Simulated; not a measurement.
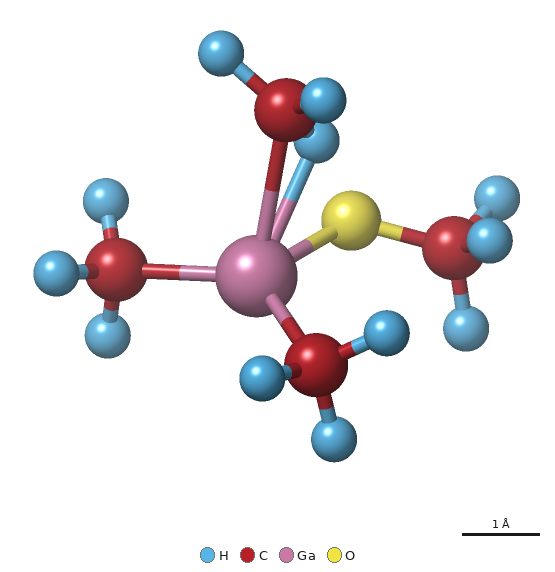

C4H12GaO (multiplicity 2) (started from a transition state, displaced along its imaginary mode), before the relaxation. The picture is a ball-and-stick view, seen at a tilt.

All numbers below come from UKS PBE0-D4/def2-TZVP.

Input
```yaml
crystal:
  periodic: [false, false, false]
  atoms:
    - {symbol: H, position_ang: [0.544401, -1.193130, 0.646461]}
    - {symbol: C, position_ang: [-0.164365, -1.665719, 1.045657]}
    - {symbol: Ga, position_ang: [-0.314912, 0.491296, 0.224953]}
    - {symbol: C, position_ang: [-1.538588, 0.367396, -1.334805]}
    - {symbol: C, position_ang: [-0.387272, 1.610323, 1.863092]}
    - {symbol: O, position_ang: [1.443851, -0.058847, -0.101793]}
    - {symbol: C, position_ang: [1.878357, -0.403088, -1.373710]}
    - {symbol: H, position_ang: [-0.244278, -1.810417, 2.161033]}
    - {symbol: H, position_ang: [-0.800222, -2.451753, 0.546270]}
    - {symbol: H, position_ang: [-1.315498, 1.211654, -1.997129]}
    - {symbol: H, position_ang: [-1.389389, -0.553170, -1.895919]}
    - {symbol: H, position_ang: [-2.592629, 0.434279, -1.038273]}
    - {symbol: H, position_ang: [-0.103117, 2.621114, 1.575034]}
    - {symbol: H, position_ang: [-1.382381, 1.647339, 2.307485]}
    - {symbol: H, position_ang: [0.322062, 1.265388, 2.604389]}
    - {symbol: H, position_ang: [1.229794, -1.155411, -1.874150]}
    - {symbol: H, position_ang: [2.884813, -0.833171, -1.309413]}
    - {symbol: H, position_ang: [1.929372, 0.475716, -2.049082]}
basis:
  gaussian: {orbitals: def2-TZVP}
magnetization: {spin_polarized: true, initial_magnetization: 1}
hamiltonian: {xc: pbe0, dispersion: d4}
relax: {f_tol: 0.005, max_steps: 200}
```

Command:
```bash
dft run in.yaml --threads 4 --pin off --events-out ev --progress --plain --max-ram 66560MiB --backend cuda --devices 0, --max-vram 37GiB
```

### Predict the outcome.

The energy falls by 140.7 kJ/mol in 57 accepted moves (68 points after the start). The largest force component goes from 8 to 0.0025 eV/Å. The line search rejected the trial steps at points 14, 15, 22, 37, 38, 41, 48, 49 and more of the run, counted from 0. The forces were under the threshold at step 32 (counted from 0), but the run went on from there. H8 moves most after the best rigid fit: 1.36 Å. Largest moves by element: H 1.36 Å, O 0.32 Å, C 0.23 Å, Ga 0.17 Å. Near-neighbour distances that change, for instance: H1–Ga3 1.937 → 2.803 Å, H1–C2 0.941 → 1.082 Å, C2–Ga3 2.313 → 2.442 Å, Ga3–O6 1.872 → 1.818 Å. Among the angles between lasting bonds that change: H1–C2–Ga3 55.2° → 97.9°, Ga3–C2–H8 117.8° → 96.7°, Ga3–C2–H9 117.1° → 98.1°. Among other motions, groups turn about C2–Ga3 by about 55°, O6–C7 by about 50°. The run took about 220 s of wall time on a shared GPU.

The structure at the end:

```xyz
18

H     0.4427   -1.6450    1.7806
C    -0.3924   -1.6816    1.0940
Ga   -0.1672    0.5687    0.1733
C    -1.5020    0.4370   -1.2777
C    -0.2589    1.5801    1.8588
O     1.5533    0.1906   -0.2777
C     1.9302   -0.4368   -1.4622
H    -1.3938   -1.5573    1.4887
H    -0.2701   -2.2361    0.1724
H    -1.4147    1.3041   -1.9384
H    -1.3616   -0.4598   -1.8837
H    -2.5159    0.4257   -0.8730
H    -0.2504    2.6526    1.6463
H    -1.1703    1.3582    2.4172
H     0.6057    1.3510    2.4835
H     2.2066   -1.4865   -1.2843
H     2.8124    0.0613   -1.8841
H     1.1463   -0.4263   -2.2336
```

The end point in the same view:

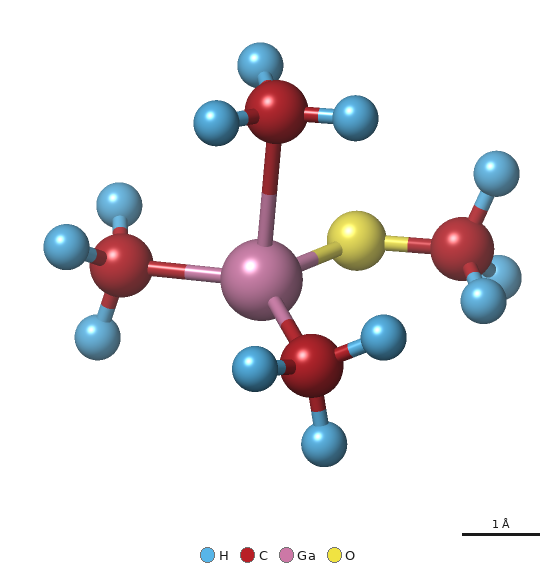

Hardware used: one NVIDIA H100 GPU, with 4 threads of AMD EPYC 7R13. The host and GPU were shared, and the program was a development build.
